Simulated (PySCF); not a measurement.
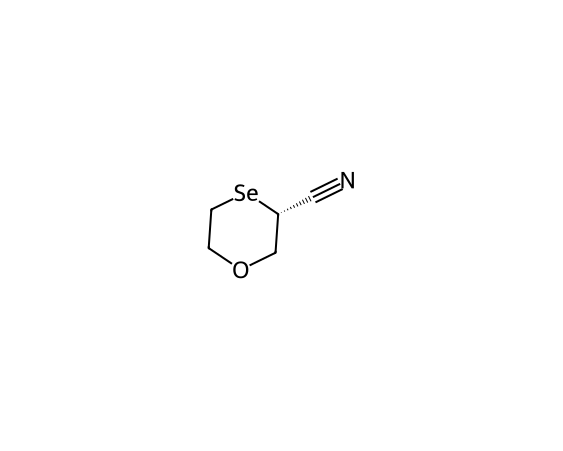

2D structure.

Question: Give its SMILES.

Answer: N#C[C@@H]1COCC[Se]1

Question: What is the molecular formula?

Answer: C5H7NOSe.

Question: An optimisation with GFN2-xTB gave a structure of which point group?

Answer: C1.

The parts below concern this one geometry. Atoms keep their numbers from picture to picture. The geometry was computed by an optimisation with GFN2-xTB. No frequency run is at hand to confirm it as a minimum.

### Shape

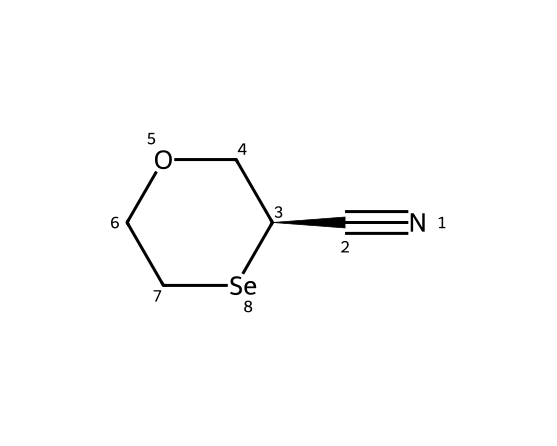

Skeletal drawing with numbered atoms; wedges and dashes mark any stereocentres. The configuration is that of a computed structure (GFN2-xTB).

Question: Assign CIP descriptors.

Answer: C3: R.

### Quadrupole coupling

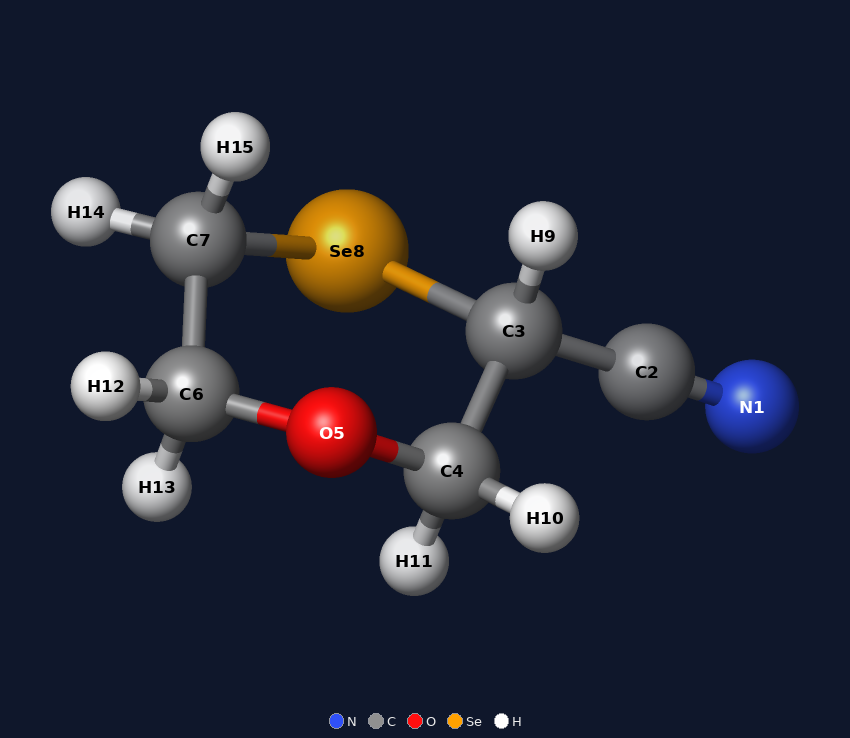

No frequency run is at hand to confirm it as a minimum. Electric field gradients from the ground-state density, PBE0/pcSseg-1 (PySCF 2.14.0), non-relativistic apart from any core potentials.

Give the largest field-gradient component, the quadrupole coupling constant and the asymmetry for 14N at N1 (Q = 20.44 mb), 17O at O5 (Q = −25.6 mb), 2H at H9 (Q = 2.86 mb), 2H at H10 (Q = 2.86 mb), 2H at H11 (Q = 2.86 mb), 2H at H12 (Q = 2.86 mb).

```csv
atom,V_zz (a.u.),e²qQ/h (MHz),η
N1,−0.980,−4.71,0.03
O5,1.977,−11.89,0.97
H9,0.290,0.195,0.04
H10,0.289,0.194,0.06
H11,0.274,0.184,0.07
H12,0.293,0.197,0.05
```

### NMR shielding

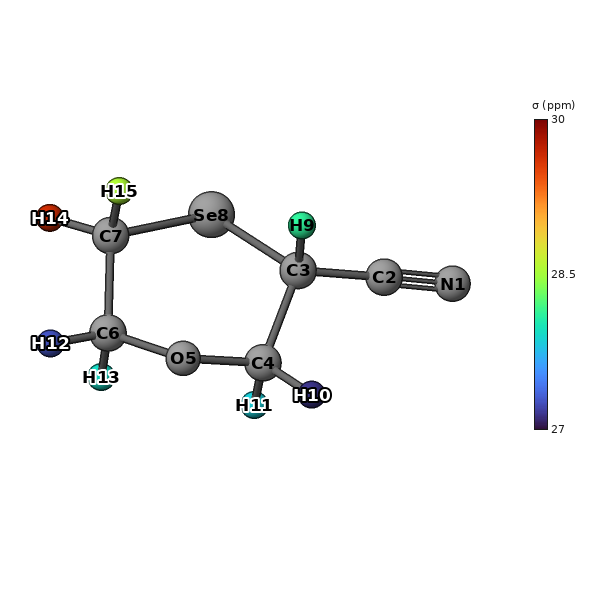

Atoms are coloured by their isotropic NMR shieldings (H only, the others grey). No frequency run is at hand to confirm it as a minimum. Method: GIAO PBE0/pcSseg-1 NMR shielding, non-relativistic, gas phase (PySCF 2.14.0).

Give the isotropic NMR shieldings of the H atoms atom by atom.

| atom | σ (ppm) |
| --- | --- |
| H9 | 28.12 |
| H10 | 27.15 |
| H11 | 27.84 |
| H12 | 27.28 |
| H13 | 27.93 |
| H14 | 29.65 |
| H15 | 28.55 |

### Ring current

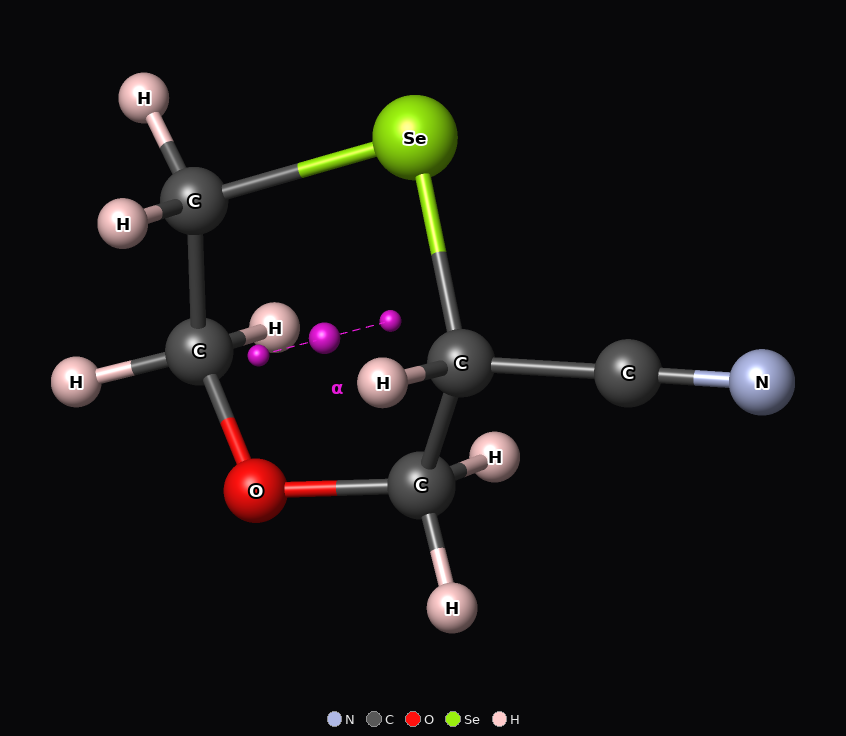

The small points mark where nucleus-independent chemical shifts (NICS) were computed: at the centre of each lettered ring and 1 Å above and below it. No frequency run is at hand to confirm it as a minimum. Method: GIAO PBE0/pcSseg-1 NMR shielding, non-relativistic, gas phase (PySCF 2.14.0).

Give NICS(0), NICS(1) and the out-of-plane component NICS(1)zz for each ring (means of the two sides).

| ring | members | NICS(0) | NICS(1) | NICS(1)zz |
| --- | --- | --- | --- | --- |
| α | C4OSe | −3.5 | −2.1 | 4.0 |

Values in ppm.

Question: What do the values say about the ring currents?

Answer: Ring α: weak, as in a non-aromatic ring. NICS is one index among several.

### Electronic properties

No frequency run is at hand to confirm it as a minimum. Method: PBE0/pcSseg-1, gas phase (PySCF 2.14.0).

Question: What is the dipole moment?

Answer: 4.41 D.

Question: Estimate the HOMO energy (Kohn–Sham orbital).

Answer: −6.83 eV.

Question: Estimate the LUMO energy (Kohn–Sham orbital).

Answer: −0.80 eV.

The geometry is semi-empirical. Around Se such bond lengths and angles can be off by a tenth of an ångström or more and by several degrees, and values that hang on the shape move with them.

The PBE0/pcSseg-1 NMR shielding run behind this (15 atoms in its input) took 36 s on one thread (processor not recorded).
